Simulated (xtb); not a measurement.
Run report: GeP2H6, geometry relaxation (part 1 of 4)

GeP2H6, SMILES [PH2][GeH2][PH2], computed with GFN1-xTB (xtb 6.7.1).

The geometry comes from this level: GFN2-xTB.

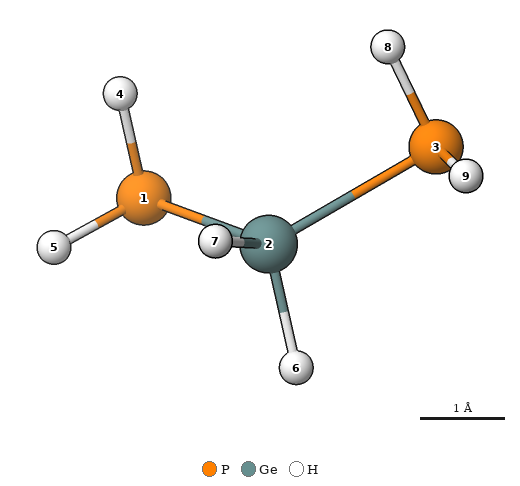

Fig. 1: The input geometry (ball-and-stick view, seen at a tilt; atoms are numbered from 1 in the order of the input). Sticks mark near contacts. Bond lengths as drawn: Ge–H 1.52 to 1.53 Å, Ge–P 2.31 Å and H–P 1.39 Å.

**Input (struc.xyz)**
```
9
GeH6P2
P     -1.58891     0.98830    -0.99044
Ge     0.34280     0.45721     0.16252
P      0.05291    -1.21313     1.73306
H     -1.57031    -0.19191    -1.72098
H     -0.89571     1.67198    -1.97792
H      0.76625     1.70650     0.91467
H      1.54021     0.21184    -0.75720
H     -0.06421    -2.20734     0.77156
H      1.41696    -1.42345     1.86473
```

Hardware: 1 thread of AMD EPYC (Zen 3), 64 GiB of memory available, shared host.

Run as:
```bash
xtb struc.xyz --gfn 1 --ohess vtight > struc.out 2> xtb.err
```

**Log**
```
* xtb version 6.7.1
   ID    Z sym.   atoms
    1   15 P      1, 3
    2   32 Ge     2
    3    1 H      4-9

           -------------------------------------------------
          |                Calculation Setup                |
           -------------------------------------------------

          program call               : xtb struc.xyz --gfn 1 --ohess vtight
          coordinate file            : struc.xyz
          omp threads                :                     1

           -------------------------------------------------
          |                 G F N 1 - x T B                 |
           -------------------------------------------------

      * Hamiltonian:
        H0-scaling (s, p, d)           1.850000    2.250000    2.000000
        zeta-weighting                 0.000000
      * Dispersion:
        s8                             2.400000
        a1                             0.630000
        a2                             5.000000
        s9                             0.000000
      * Repulsion:
        kExp                           1.500000
        rExp                           1.000000
      * Coulomb:
        alpha                          2.000000
        third order                    atomic
        anisotropic                    false
      * Halogen bond correction:
        rad-scale                      1.300000
        damping                        0.440000

          ...................................................
          :                      SETUP                      :
          :.................................................:
          :  # basis functions                  42          :
          :  # atomic orbitals                  39          :
          :  # shells                           21          :
          :  # electrons                        20          :
          :  # halogen bonds                     0          :
          :  max. iterations                   250          :
          :  Hamiltonian                  GFN1-xTB          :
          :  restarted?                      false          :
          :  GBSA solvation                  false          :
          :  PC potential                    false          :
          :  electronic temp.          300.0000000     K    :
          :  accuracy                    1.0000000          :
          :  -> integral cutoff          0.2500000E+02      :
          :  -> integral neglect         0.1000000E-07      :
          :  -> SCF convergence          0.1000000E-05 Eh   :
          :  -> wf. convergence          0.2000000E-04 e    :
          :  Broyden damping             0.4000000          :
          :  net charge                          0          :
          :  unpaired electrons                  0          :
          ...................................................

 iter      E             dE          RMSdq      gap      omega  full diag
   1    -10.1405023 -0.101405E+02  0.395E+00    5.63       0.0  T
   2    -10.2282482 -0.877459E-01  0.244E+00    5.36       1.0  T
   3    -10.2345890 -0.634075E-02  0.163E+00    5.25       1.0  T
   4    -10.2335885  0.100049E-02  0.115E+00    5.40       1.0  T
   5    -10.2612474 -0.276589E-01  0.677E-02    5.32       1.0  T
   6    -10.2612852 -0.377931E-04  0.273E-02    5.32       1.2  T
   7    -10.2612792  0.596761E-05  0.250E-02    5.32       1.3  T
   8    -10.2612909 -0.116486E-04  0.227E-03    5.32      14.7  T
   9    -10.2612909 -0.712014E-07  0.926E-04    5.32      36.0  T
  10    -10.2612909 -0.133297E-07  0.153E-04    5.32     218.0  T
  11    -10.2612909  0.154039E-09  0.135E-04    5.32     246.7  T

   *** convergence criteria satisfied after 11 iterations ***

         #    Occupation            Energy/Eh            Energy/eV
      -------------------------------------------------------------
         1        2.0000           -0.7502604             -20.4156
       ...           ...                  ...                  ...
         4        2.0000           -0.5138986             -13.9839
         5        2.0000           -0.5086103             -13.8400
         6        2.0000           -0.4857807             -13.2188
         7        2.0000           -0.4756718             -12.9437
         8        2.0000           -0.4517800             -12.2936
         9        2.0000           -0.4221711             -11.4879
        10        2.0000           -0.4139804             -11.2650 (HOMO)
        11                         -0.2184274              -5.9437 (LUMO)
        12                         -0.2118586              -5.7650
        13                         -0.1933824              -5.2622
        14                         -0.1796973              -4.8898
        15                         -0.1685254              -4.5858
       ...                                ...                  ...
        39                          1.2781922              34.7814
      -------------------------------------------------------------
                  HL-Gap            0.1955530 Eh            5.3213 eV
             Fermi-level           -0.3162039 Eh           -8.6043 eV

 SCC (total)                   0 d,  0 h,  0 min,  0.010 sec
 SCC setup                      ...        0 min,  0.000 sec (  0.940%)
 Dispersion                     ...        0 min,  0.000 sec (  0.388%)
 classical contributions        ...        0 min,  0.000 sec (  0.192%)
 integral evaluation            ...        0 min,  0.002 sec ( 25.122%)
 iterations                     ...        0 min,  0.003 sec ( 30.553%)
 molecular gradient             ...        0 min,  0.004 sec ( 40.953%)
 printout                       ...        0 min,  0.000 sec (  1.693%)

         :::::::::::::::::::::::::::::::::::::::::::::::::::::
         ::                     SUMMARY                     ::
         :::::::::::::::::::::::::::::::::::::::::::::::::::::
         :: total energy             -10.203159986535 Eh    ::
         :: gradient norm              0.023509843190 Eh/a0 ::
         :: HOMO-LUMO gap              5.321268236227 eV    ::
         ::.................................................::
         :: SCC energy               -10.261290939503 Eh    ::
         :: -> electrostatic           0.010455713222 Eh    ::
         :: repulsion energy           0.061542741015 Eh    ::
         :: dispersion energy         -0.003411788047 Eh    ::
         :: halogen bond corr.         0.000000000000 Eh    ::
         :: add. restraining           0.000000000000 Eh    ::
         :: total charge              -0.000000000000 e     ::
         :::::::::::::::::::::::::::::::::::::::::::::::::::::

      -----------------------------------------------------------
     |                   =====================                   |
     |                        A N C O P T                        |
     |                   =====================                   |
     |               Approximate Normal Coordinate               |
     |                Rational Function Optimizer                |
      -----------------------------------------------------------
      -----------------------------------------------------------
     |                   =====================                   |
     |                        A N C O P T                        |
     |                   =====================                   |
     |               Approximate Normal Coordinate               |
     |                Rational Function Optimizer                |
      -----------------------------------------------------------

          ...................................................
          :                      SETUP                      :
          :.................................................:
          :   optimization level         verytight          :
          :   max. optcycles                   200          :
          :   ANC micro-cycles                  20          :
          :   degrees of freedom                21          :
          :.................................................:
          :   RF solver                   davidson          :
          :   write xtbopt.log                true          :
          :   linear?                        false          :
          :   energy convergence         0.1000000E-06 Eh   :
          :   grad. convergence          0.2000000E-03 Eh/α :
          :   maxmium RF displ.          1.0000000          :
          :   Hlow (freq-cutoff)         0.1000000E-01      :
          :   Hmax (freq-cutoff)         5.0000000          :
          :   S6 in model hess.         20.0000000          :
          ...................................................

generating ANC from exact Hessian ...
Using Lindh-Hessian (1995)
 Shifting diagonal of input Hessian by    1.0332139867481251E-002
 Lowest  eigenvalues of input Hessian
    0.000000    0.010000    0.000000    0.010082    0.000000    0.000000
    0.000000    0.000000    0.010525    0.011487    0.011531    0.011753
    0.011937    0.012365    0.013323    0.016310    0.022393    0.046194
 Highest eigenvalues
    0.369599    0.432395    0.674702    0.674992    0.687259    0.688704

........................................................................
.............................. CYCLE    1 ..............................
........................................................................

 iter      E             dE          RMSdq      gap      omega  full diag
   1    -10.2612909 -0.102613E+02  0.408E-06    5.32       0.0  T
   2    -10.2612909 -0.230926E-13  0.192E-06    5.32   17390.6  T
   3    -10.2612909 -0.532907E-14  0.183E-06    5.32   18229.6  T
     SCC iter.                  ...        0 min,  0.001 sec
     gradient                   ...        0 min,  0.004 sec
 * total energy  :   -10.2031600 Eh     change       -0.3139551E-09 Eh
   gradient norm :     0.0235093 Eh/α   predicted     0.0000000E+00 (-100.00%)
   displ. norm   :     0.3766001 α      lambda       -0.5984314E-02
   maximum displ.:     0.2071667 α      in ANC's #14, #3, #4, ...

........................................................................
.............................. CYCLE    2 ..............................
........................................................................

 iter      E             dE          RMSdq      gap      omega  full diag
   1    -10.2680544 -0.102681E+02  0.199E-01    5.47       0.0  T
   2    -10.2679477  0.106692E-03  0.163E-01    5.46       1.0  T
   3    -10.2680698 -0.122026E-03  0.105E-01    5.47       1.0  T
   4    -10.2682046 -0.134839E-03  0.114E-02    5.46       2.9  T
   5    -10.2682068 -0.220749E-05  0.347E-03    5.46       9.6  T
   6    -10.2682069 -0.601548E-07  0.841E-04    5.46      39.6  T
   7    -10.2682069 -0.510205E-08  0.490E-04    5.46      68.0  T
   8    -10.2682069 -0.209371E-08  0.541E-05    5.46     615.8  T
   9    -10.2682069 -0.208509E-10  0.930E-06    5.46    3586.0  T
     SCC iter.                  ...        0 min,  0.002 sec
     gradient                   ...        0 min,  0.004 sec
 * total energy  :   -10.2036373 Eh     change       -0.4772711E-03 Eh
   gradient norm :     0.0306536 Eh/α   predicted    -0.3416531E-02 ( 615.85%)
   displ. norm   :     0.2753043 α      lambda       -0.4552625E-02
   maximum displ.:     0.1643692 α      in ANC's #3, #9, #6, ...

........................................................................
.............................. CYCLE    3 ..............................
........................................................................

 iter      E             dE          RMSdq      gap      omega  full diag
   1    -10.2679843 -0.102680E+02  0.136E-01    5.49       0.0  T
   2    -10.2680057 -0.213668E-04  0.668E-02    5.49       1.0  T
   3    -10.2679614  0.443228E-04  0.524E-02    5.49       1.0  T
   4    -10.2680136 -0.522570E-04  0.107E-02    5.49       3.1  T
   5    -10.2680140 -0.349873E-06  0.193E-03    5.49      17.2  T
   6    -10.2680140 -0.536037E-07  0.417E-04    5.49      79.9  T
   7    -10.2680140 -0.224064E-08  0.212E-04    5.49     156.9  T
   8    -10.2680140 -0.391346E-09  0.282E-05    5.49    1180.4  T
   9    -10.2680140 -0.303579E-11  0.867E-06    5.49    3843.8  T
     SCC iter.                  ...        0 min,  0.002 sec
     gradient                   ...        0 min,  0.004 sec
 * total energy  :   -10.2058175 Eh     change       -0.2180267E-02 Eh
   gradient norm :     0.0072638 Eh/α   predicted    -0.2448838E-02 (  12.32%)
   displ. norm   :     0.1181019 α      lambda       -0.2470659E-03
   maximum displ.:     0.0932019 α      in ANC's #3, #9, #4, ...

........................................................................
.............................. CYCLE    4 ..............................
........................................................................

 iter      E             dE          RMSdq      gap      omega  full diag
   1    -10.2680780 -0.102681E+02  0.297E-02    5.49       0.0  T
   2    -10.2680791 -0.106389E-05  0.108E-02    5.49       3.1  T
   3    -10.2680783  0.784589E-06  0.162E-02    5.49       2.1  T
   4    -10.2680824 -0.413933E-05  0.416E-03    5.49       8.0  T
   5    -10.2680824  0.161826E-07  0.281E-03    5.49      11.8  T
   6    -10.2680825 -0.775107E-07  0.619E-04    5.49      53.8  T
   7    -10.2680825 -0.704351E-08  0.230E-05    5.49    1447.3  T
   8    -10.2680825 -0.224887E-11  0.316E-06    5.49   10545.7  T
     SCC iter.                  ...        0 min,  0.002 sec
     gradient                   ...        0 min,  0.004 sec
 * total energy  :   -10.2059520 Eh     change       -0.1344660E-03 Eh
   gradient norm :     0.0057191 Eh/α   predicted    -0.1252556E-03 (  -6.85%)
   displ. norm   :     0.1428605 α      lambda       -0.2745492E-03
   maximum displ.:     0.1237851 α      in ANC's #3, #4, #9, ...
```

Cost: the xtb run behind this (9 atoms in its input) took 0.89 s on one thread of AMD EPYC 7R13 (Zen 3). The machine was shared with other jobs, which can slow a run.
